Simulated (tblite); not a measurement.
# C$_{4}$H$_{7}$N$_{3}$Si: molecular dynamics

C$_{4}$H$_{7}$N$_{3}$Si, computed with GFN2-xTB Langevin dynamics, gas phase (tblite 0.8.0).

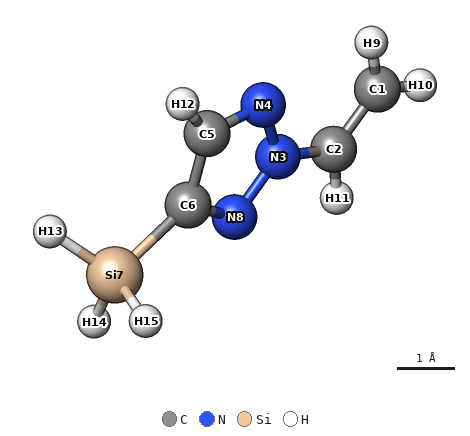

Fig. 1: The starting structure (ball-and-stick view, seen at a tilt; atoms are numbered from 1 in the order of the input). Bond lengths as drawn: C–C 1.32 to 1.41 Å, C–H 1.07 to 1.08 Å, C–N 1.32 to 1.38 Å, C–Si 1.87 Å, H–Si 1.46 to 1.47 Å and N–N 1.32 Å.

**Input**
```
{"job": {"kind": "md", "xc": "GFN2-xTB", "basis": "xTB", "temperature": 600, "steps": 2000, "every": 50}, "charge": 0, "multiplicity": 1}
C     -3.247451    -0.207843    -0.280677
C     -2.128821     0.433420    -0.580531
N     -0.882888     0.030041    -0.131543
N     -0.683871    -1.023246     0.640227
C      0.618500    -1.054278     0.826238
C      1.207622     0.026125     0.134314
Si     2.997468     0.555831    -0.006025
N      0.216790     0.681384    -0.454804
H     -3.228732    -1.087383     0.338435
H     -4.198055     0.132318    -0.646831
H     -2.076162     1.319212    -1.195602
H      1.084200    -1.812004     1.421053
H      3.806361    -0.667006    -0.002928
H      3.177622     1.306015    -1.245004
H      3.333001     1.375402     1.161765
```

The first line tells a small driver script what to run in tblite; the rest is the geometry in Å.

Run on 1 CPU thread, shared host.

Run as:
```bash
OMP_NUM_THREADS=1 python <driver script> task.json out
```

**What the program printed**
```
t/fs     T/K      E/eV
    0.0   478.5   -614.52959
   25.0   221.7   -614.04149
   50.0   254.3   -613.94560
   75.0   435.4   -613.98175
  100.0   510.4   -614.03505
  125.0   333.9   -613.95577
  150.0   420.0   -613.97963
  175.0   643.1   -614.03981
  200.0   522.6   -613.60491
  225.0   576.4   -613.47945
  250.0   554.2   -613.60361
  275.0   702.1   -613.67282
  300.0   562.1   -613.40639
  325.0   914.3   -613.28709
  350.0  1024.0   -613.28141
  375.0  1033.4   -613.29532
  400.0   871.9   -612.96987
  425.0  1107.4   -613.51441
  450.0   888.6   -613.04779
  475.0   682.1   -612.91208
  500.0   701.5   -612.93239
  525.0   808.2   -613.64822
  550.0   780.7   -613.80802
  575.0   581.3   -612.93700
  600.0   658.4   -613.18904
  625.0   577.2   -613.34980
  650.0   647.9   -613.55770
  675.0   738.9   -613.55550
  700.0   508.9   -613.40360
  725.0   502.6   -613.50828
  750.0   392.2   -613.57165
  775.0   672.2   -613.82170
  800.0   495.0   -613.33987
  825.0   616.6   -613.64735
  850.0   553.4   -613.03592
  875.0   864.5   -613.70685
  900.0   702.8   -613.61439
  925.0   781.6   -613.36525
  950.0   751.0   -613.20911
  975.0   770.6   -613.48647
 1000.0   809.5   -613.36640
```

**Trajectory as extended XYZ (Å, eV, eV/Å), 14 of the 41 frames kept, from step=0 to step=40**
```
15
Properties=species:S:1:pos:R:3:forces:R:3 step=0 time_fs=0.0 energy=-614.52959 temperature=478.5
C    -3.2475   -0.2078   -0.2807    0.0042   0.0013  -0.0006
C    -2.1288    0.4334   -0.5805    0.0009   0.0001  -0.0009
N    -0.8829    0.0300   -0.1315   -0.0027  -0.0005  -0.0015
N    -0.6839   -1.0232    0.6402   -0.0036   0.0012  -0.0013
C     0.6185   -1.0543    0.8262   -0.0030  -0.0015   0.0033
C     1.2076    0.0261    0.1343   -0.0034  -0.0011  -0.0062
Si    2.9975    0.5558   -0.0060    0.0017  -0.0002   0.0019
N     0.2168    0.6814   -0.4548   -0.0051   0.0017  -0.0036
H    -3.2287   -1.0874    0.3384   -0.0012   0.0029  -0.0006
H    -4.1981    0.1323   -0.6468    0.0034  -0.0006   0.0025
H    -2.0762    1.3192   -1.1956   -0.0009  -0.0017   0.0007
H     1.0842   -1.8120    1.4211    0.0062  -0.0045   0.0034
H     3.8064   -0.6670   -0.0029    0.0011   0.0033   0.0002
H     3.1776    1.3060   -1.2450   -0.0008  -0.0001   0.0042
H     3.3330    1.3754    1.1618    0.0032  -0.0005  -0.0016
15
Properties=species:S:1:pos:R:3:forces:R:3 step=3 time_fs=75.0 energy=-613.98175 temperature=435.4
C    -3.1095   -0.3966   -0.6429    0.7490   0.4790  -0.8193
C    -2.0745    0.4650   -0.6640   -1.2662   0.6705  -0.7012
N    -0.8719    0.1561   -0.0744    0.5826   0.9308  -0.5753
N    -0.7886   -0.8803    0.6874    2.2779  -1.4469   0.6890
C     0.5512   -1.0768    0.8897   -2.3063   0.6660  -0.7228
C     1.1844   -0.0341    0.1979    1.6645  -0.4448   0.5517
Si    2.9577    0.5285    0.0748    0.1900  -0.2089   0.4439
N     0.3226    0.7360   -0.3873   -2.5144  -0.2487  -0.0704
H    -3.0885   -1.4233   -0.3419    0.6260  -0.0323   0.6901
H    -4.0160   -0.2443   -1.1825   -0.3286   0.7705  -0.1486
H    -2.0985    1.4835   -1.1717   -0.0329  -1.4421   0.7927
H     0.9417   -1.9450    1.3689   -0.0214   0.1247   0.2636
H     3.7413   -0.6503   -0.3115    0.1144   0.0671   0.0080
H     2.9302    1.5268   -0.9966    0.2099   0.0457   0.2648
H     3.2908    0.8937    1.4950    0.0555   0.0695  -0.6663
15
Properties=species:S:1:pos:R:3:forces:R:3 step=6 time_fs=150.0 energy=-613.97963 temperature=420.0
C    -3.1864   -0.2824   -0.7583    1.8524  -1.3025   2.5937
C    -2.0396    0.3752   -0.8509    0.6835   1.5113  -0.3126
N    -0.8239    0.0695   -0.2027   -1.2214   0.1220  -0.0984
N    -0.7074   -1.0196    0.5302   -0.9573  -0.2143  -0.0397
C     0.5346   -1.0768    0.9547   -0.6965   0.7732  -1.2347
C     1.1628    0.0482    0.3836    1.0027   0.8063   0.3666
Si    2.9338    0.5521    0.1907    1.0407  -0.2185  -0.4256
N     0.2937    0.7824   -0.3002   -0.6120  -1.3140   0.3147
H    -3.3678   -1.0692    0.0168    0.5182   0.5471  -1.0782
H    -3.9844   -0.0215   -1.3240   -2.0225   0.7755  -1.3647
H    -1.9816    1.3434   -1.4432    0.2145  -1.4640   0.4928
H     0.8195   -1.9472    1.4781    0.5626  -0.1060   0.4206
H     3.2125    0.0428   -1.1815    0.0502   0.2942   0.2336
H     3.3768    1.9350    0.3831   -0.3823   0.0019  -0.1033
H     3.7949   -0.2182    1.0791   -0.0329  -0.2122   0.2352
15
Properties=species:S:1:pos:R:3:forces:R:3 step=9 time_fs=225.0 energy=-613.47945 temperature=576.4
C    -3.1172   -0.3566   -1.2059    2.3889   4.6765  -0.1515
C    -1.9925    0.3449   -0.8642   -1.8782  -1.5577  -0.2205
N    -0.8592   -0.1284   -0.1971    0.5060   0.8626  -1.1045
N    -0.6292   -1.1644    0.5733   -2.1178   0.0460   0.2759
C     0.5928   -0.9934    1.0007   -0.7451  -0.9979  -0.3586
C     1.1924    0.0155    0.3590   -1.1476   3.4465  -2.0168
Si    2.8512    0.7744    0.4090    2.6210   1.1423   0.8387
N     0.2081    0.6191   -0.4143    1.3791  -0.9772   1.3976
H    -3.2643   -1.3078   -0.9234   -0.5843  -2.7934   0.5713
H    -3.8239    0.2782   -1.7406   -0.1023  -0.8046   0.2267
H    -1.9189    1.3983   -1.1176    0.3060  -0.3276  -0.0044
H     1.0293   -1.6040    1.6795    0.9319  -1.8033   1.6835
H     3.3607    0.5819   -0.9387    0.0240   0.2160  -0.3207
H     3.1222    2.2447    0.9388   -0.6830  -1.3041  -0.5676
H     3.8999    0.0235    1.2334   -0.8985   0.1759  -0.2491
15
Properties=species:S:1:pos:R:3:forces:R:3 step=12 time_fs=300.0 energy=-613.40639 temperature=562.1
C    -2.8667   -0.5763   -1.2309    0.7659   3.2454  -2.9780
C    -1.8581    0.3346   -1.1665   -0.7853  -4.5510   2.6298
N    -0.8047    0.0169   -0.2685   -2.0497   0.8651  -1.2755
N    -0.8426   -0.9279    0.6392   -2.0889  -0.3261  -1.7182
C     0.3767   -1.0020    1.0116    0.8932  -0.7383   2.4062
C     1.0929    0.0340    0.5069    2.4270   1.4683  -1.1808
Si    2.8152    0.7421    0.4969    1.3750   0.0919  -0.3282
N     0.3380    0.6105   -0.4093   -0.4289   0.7264   0.2965
H    -2.8485   -1.4584   -0.6969   -0.2342  -1.0982   0.9966
H    -3.5464   -0.4164   -2.1087    0.2895  -0.3883   1.3320
H    -1.5714    1.1004   -1.7576    0.1528   2.2255  -1.6395
H     0.6373   -1.7018    1.7321    0.5664  -0.9023   1.0800
H     3.5264   -0.2346   -0.3644   -0.1575   0.3578  -0.5265
H     3.0421    2.2300    0.2003   -0.4977  -1.1585   0.0847
H     3.6718    0.4195    1.6218   -0.2279   0.1822   0.8211
15
Properties=species:S:1:pos:R:3:forces:R:3 step=15 time_fs=375.0 energy=-613.29532 temperature=1033.4
C    -3.1496    0.0684   -1.0637   -0.9396   0.5846  -1.7235
C    -1.9197    0.5920   -1.0032   -2.0090   1.3685  -0.9644
N    -0.8442    0.0284   -0.3620   -2.0733  -1.5361   1.1036
N    -0.8057   -0.9494    0.6032    0.3114   0.9353  -1.4812
C     0.4868   -0.9785    0.9108   -0.9737  -0.1990   0.8811
C     1.1506    0.0271    0.1905    0.9722   0.3390  -0.1524
Si    2.9724    0.3335    0.6388   -0.9594   2.0555   0.8621
N     0.2447    0.6080   -0.6153    3.3830   0.2971   0.8217
H    -3.2240   -0.9383   -0.8577    0.0311  -2.0103   1.3056
H    -4.1640    0.2793   -1.5892    2.3289   0.9015   0.8063
H    -1.6475    1.5980   -1.4510   -0.3531  -1.2143   0.7237
H     0.8553   -1.6238    1.7339   -0.3661   0.6145  -1.0235
H     3.7566   -0.4053   -0.2321    1.1073  -1.1094  -1.1280
H     3.6091    1.7368    0.7232   -0.7138  -0.8674  -0.2079
H     2.9003   -0.1088    2.0258    0.2541  -0.1595   0.1767
15
Properties=species:S:1:pos:R:3:forces:R:3 step=18 time_fs=450.0 energy=-613.04779 temperature=888.6
C    -2.9865    0.4087   -0.7619   -2.0845   2.7810  -5.0895
C    -1.7577    0.6429   -1.1899    0.5357   2.2397  -0.3999
N    -0.7660    0.2449   -0.3724    0.7702  -2.0159   0.9865
N    -1.0541   -0.8442    0.3853    1.6119   1.5982  -0.6329
C     0.1185   -1.1105    0.9190   -0.7991  -1.5247   1.0551
C     1.0901   -0.2050    0.5339    1.2521   1.4640  -1.3709
Si    2.9914    0.1603    0.4525   -1.1428  -1.7749   1.7437
N     0.5024    0.6122   -0.3642   -1.0067  -0.5525   0.8521
H    -3.5156   -0.0188   -0.0160   -0.0373  -1.5656   2.3176
H    -3.8231    0.7889   -1.4948    1.4607  -0.4398   0.9733
H    -1.2702    1.3702   -1.9454   -1.6678  -1.2947   0.6706
H     0.1060   -2.0059    1.5140    0.6276   0.1582   0.3081
H     3.1841    1.4034   -0.2024    0.1808   0.4643  -0.5454
H     3.5682    0.1754    1.8357   -0.2074   0.2210  -0.3888
H     3.3054   -1.2233    0.0561    0.5065   0.2417  -0.4796
15
Properties=species:S:1:pos:R:3:forces:R:3 step=22 time_fs=550.0 energy=-613.80802 temperature=780.7
C    -2.9615    1.0947   -0.8391   -3.2052   0.8930   0.3591
C    -1.7046    1.0414   -1.1342    1.9068  -0.3063  -0.9333
N    -0.7737    0.3013   -0.4527   -1.1898  -0.7390   1.6874
N    -1.0899   -0.5634    0.5758    0.4707   1.1917  -2.1914
C     0.0827   -1.0297    0.8948    0.5332   0.2517   0.1853
C     1.1216   -0.4065    0.1406   -0.1051   0.6320   0.2566
Si    2.9737   -0.3865    0.6927   -0.5204   0.2113  -0.0236
N     0.4813    0.4829   -0.6727    1.6963  -1.8050   0.8213
H    -3.4982    0.5666   -0.0052    0.9760   0.6842  -0.9885
H    -3.5529    1.8246   -1.4396    0.1705  -0.9666   0.5933
H    -1.2083    1.4667   -2.0185   -0.5040   0.2699   0.4968
H     0.1148   -1.7229    1.6957    0.4070  -0.4227   0.2599
H     3.0613    0.8714    1.3963   -0.0079   0.6995   0.1299
H     3.3045   -1.2511    1.8744   -0.2759  -0.2057  -0.8130
H     3.9686   -0.2784   -0.3948   -0.3520  -0.3880   0.1602
15
Properties=species:S:1:pos:R:3:forces:R:3 step=25 time_fs=625.0 energy=-613.34980 temperature=577.2
C    -2.8717    1.2933   -0.3660   -0.1791   1.3226  -0.6916
C    -1.6536    1.2838   -0.9075   -1.9632  -1.3494   0.9318
N    -0.7942    0.3349   -0.4993    0.5894  -1.9792   2.3812
N    -1.0749   -0.2795    0.6648   -0.4533   0.3401  -0.6381
C     0.0363   -0.7967    1.0993    0.4449   1.0844  -2.2476
C     1.0430   -0.4628    0.1282    1.1666  -0.4324   0.2514
Si    2.9753   -0.6554    0.3683   -1.3973   1.1217   1.1175
N     0.4611    0.2177   -0.8726    0.5389  -0.4019   1.5441
H    -3.1216    0.5227    0.3620   -0.0508   0.7303  -0.2278
H    -3.5102    2.1579   -0.6211    0.0954  -1.0180   0.3210
H    -1.1716    1.6618   -1.7097    0.4763   2.4115  -2.3997
H    -0.0454   -1.3111    1.9896    0.6221  -0.8657   1.2629
H     3.3500    0.8188    0.5336    0.0558  -0.9896  -0.4020
H     3.4112   -1.3025    1.6497   -0.3989   0.3394  -0.1888
H     3.3747   -1.6780   -0.5301    0.4533  -0.3138  -1.0144
15
Properties=species:S:1:pos:R:3:forces:R:3 step=28 time_fs=700.0 energy=-613.40360 temperature=508.9
C    -3.1929    1.2597   -0.2078    4.4109  -0.9663  -2.4140
C    -1.9547    0.8966   -0.7633   -2.8904   1.1119   0.7380
N    -0.7791    0.5543   -0.1141   -0.4029  -2.5058   1.6641
N    -0.8240   -0.1704    1.0470    0.7614   1.4114   0.2284
C     0.4410   -0.5791    1.2667   -2.9159   0.3272  -0.5319
C     1.1659   -0.2846    0.1231    1.1792   0.1366  -0.5552
Si    2.9569   -0.8560   -0.2272   -1.2901   2.1487   1.1620
N     0.3874    0.3926   -0.7072    0.2297   0.4564  -0.5184
H    -3.0621    1.2803    0.8237   -1.0332   0.2633   1.4429
H    -3.9939    1.5805   -0.8657    0.2865  -0.3255   0.7004
H    -1.8350    0.8336   -1.8123    0.1136   0.1396  -0.9561
H     0.5964   -1.0953    2.1765    0.4703  -0.3085   0.1941
H     3.5242    0.4743   -0.5741    0.3189  -0.7402  -0.0179
H     3.1827   -1.4548    1.0774    0.5965   0.0400   0.2875
H     2.7563   -1.9415   -1.0734    0.1655  -1.1887  -1.4239
15
Properties=species:S:1:pos:R:3:forces:R:3 step=31 time_fs=775.0 energy=-613.82170 temperature=672.2
C    -2.9600    1.2672    0.4063    0.9440   0.6859  -3.7527
C    -1.9467    0.9092   -0.4259   -2.5659   0.8760  -1.3291
N    -0.8738    0.1482   -0.1032   -0.2005   0.8684  -0.3943
N    -0.6992   -0.0225    1.1683    0.1097  -0.1312   0.7862
C     0.5708   -0.3152    1.2705    0.0231  -1.2309   2.2743
C     1.1287   -0.3708    0.0328    0.4769   0.1261  -3.0676
Si    2.8659   -0.6585   -0.5760    0.5881   1.3553   0.1887
N     0.1762   -0.0385   -0.8911    0.4547  -0.1960   2.2799
H    -2.9063    1.1479    1.4168   -0.0824  -0.5576   2.0969
H    -3.7646    1.8719   -0.0488    0.5866  -0.4664   0.5702
H    -1.9452    1.1927   -1.5036   -0.1892  -0.3252   0.8449
H     0.9565   -0.6663    2.2225    0.1375   0.4179  -0.3413
H     3.1435    0.3750   -1.6612   -0.0697  -0.4363   0.8185
H     3.7024   -0.6045    0.6769   -0.2570   0.0712  -0.6200
H     3.0395   -1.8949   -1.2406    0.0443  -1.0571  -0.3544
15
Properties=species:S:1:pos:R:3:forces:R:3 step=34 time_fs=850.0 energy=-613.03592 temperature=553.4
C    -2.7116    1.5919    0.5174   -5.6204   1.7011  -2.6822
C    -2.1017    0.8748   -0.3768    2.4469  -0.3848   1.4927
N    -0.8626    0.4261    0.0689    2.5265  -2.3853   0.0207
N    -0.3558    0.2609    1.3474   -3.2311   1.3800  -0.4891
C     0.7667   -0.3414    1.2641    0.4979  -1.3044  -1.4059
C     1.0123   -0.6079   -0.1233   -1.2300   0.7151  -1.1707
Si    2.7202   -0.8736   -0.7723    1.2353   1.6237  -0.5268
N    -0.0425   -0.1362   -0.8425    1.2913  -0.0658   2.1549
H    -2.7260    1.4608    1.5228    0.9597   0.2227   2.3519
H    -3.7517    2.0406    0.1431    2.0005  -0.7024   0.8311
H    -2.2321    0.6229   -1.3890   -0.2894   0.3856  -0.9079
H     1.2622   -0.8437    2.0830    0.0014   0.7717  -0.1062
H     3.2939   -0.1524   -2.0047   -0.7729  -0.3374   0.7252
H     3.4550   -0.2222    0.3546    0.0185  -0.2815  -0.2439
H     3.1114   -2.2084   -0.9710    0.1659  -1.3383  -0.0439
15
Properties=species:S:1:pos:R:3:forces:R:3 step=37 time_fs=925.0 energy=-613.36525 temperature=781.6
C    -2.8891    1.4877    0.3111   -2.4495  -2.9675  -0.0831
C    -2.0803    0.5693   -0.2520   -1.1156   0.8113  -0.9750
N    -0.8143    0.3839    0.2359    0.2098   0.3295  -1.5733
N    -0.3185    0.5002    1.4642   -0.5251  -0.1780  -0.8895
C     0.8963    0.0771    1.3374    1.0219  -1.1624  -1.1596
C     1.1226   -0.3378   -0.0778    2.2751   0.4514   2.4466
Si    2.6009   -1.0921   -0.9714    0.6707  -0.5128   0.6069
N     0.0601   -0.0171   -0.6990   -1.8844  -0.3594  -0.0445
H    -2.4867    1.7209    1.2643   -0.3696   1.0207   0.6704
H    -4.0685    1.2966    0.1981    2.7796   1.2223  -0.0178
H    -2.2252    0.0744   -1.2553    0.1121   0.5336   1.2998
H     1.5385   -0.0487    2.1802    0.1856   0.1060   0.0295
H     2.4754   -1.0171   -2.4090   -0.2976  -0.0593  -0.2340
H     3.8932   -0.4588   -0.6730   -0.1610   0.3063   0.1587
H     2.8797   -2.4812   -0.4603   -0.4521   0.4586  -0.2350
15
Properties=species:S:1:pos:R:3:forces:R:3 step=40 time_fs=1000.0 energy=-613.36640 temperature=809.5
C    -2.9543    1.0626    0.8162   -0.9656   0.3822   3.7934
C    -2.1217    0.5467   -0.0316   -0.1908  -0.4539  -3.2911
N    -0.7668    0.4022    0.1593   -3.2211   3.1990   3.9106
N    -0.1947    0.8542    1.2790    1.4295  -1.5477  -0.3352
C     1.0345    0.3297    1.1107    0.2068   1.6923   1.7231
C     1.1274   -0.2373   -0.1318    3.8284  -1.9978  -0.3771
Si    2.5568   -1.1436   -1.0922    0.0268   0.2372   0.1598
N    -0.0539   -0.2052   -0.6172   -0.2778  -2.2341  -5.2938
H    -2.4355    1.3351    1.7978   -0.9123  -0.2215  -1.1399
H    -4.0685    1.0031    0.9381    1.4934   0.3420  -0.9375
H    -2.3281    0.3059   -1.1032   -0.2539  -0.1888   0.9662
H     1.8486    0.4013    1.8028   -0.1716   0.3303   0.2778
H     2.9741   -0.2954   -2.2724   -0.4580  -0.4590   0.4129
H     3.8600   -1.0695   -0.2729   -1.0301  -0.3020  -0.3004
H     2.0528   -2.5568   -1.5144    0.4963   1.2220   0.4314
```

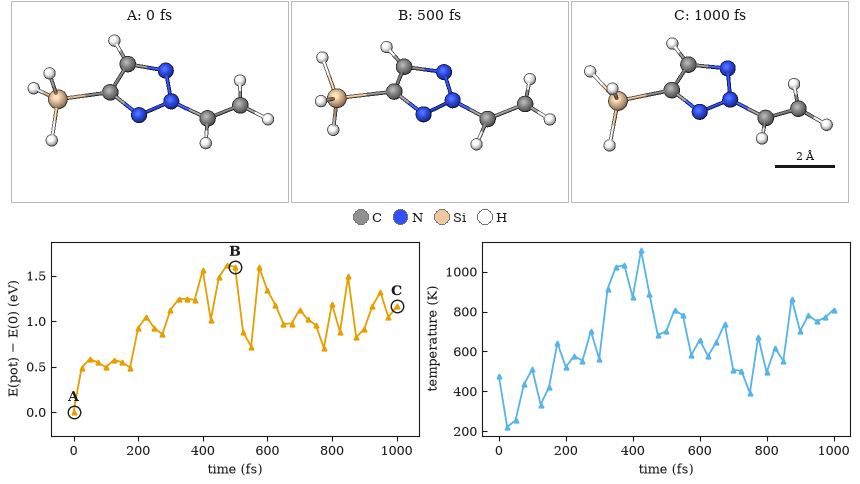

Fig. 2: Frames of the molecular dynamics (ball-and-stick, seen at a tilt) above the curves, on which the letters mark them. The trajectory kept here has 41 frames over 1000 fs. The temperature starts at 478 K, ranges from 222 to 1107 K and averages 663 K over the second half. The potential energy ends 1.163 eV above its first value. After an unweighted best fit of the last frame on the first, the root-mean-square displacement is 1.21 Å, and H15 has moved furthest (2.67 Å).

**Summary**

| quantity | value |
| --- | --- |
| outcome | finished |
| mean temperature over the second half | 663 K |
| trajectory | 41 frames kept, 1000 fs |
| wall time | 45 s |
| peak memory | 0.19 GiB |
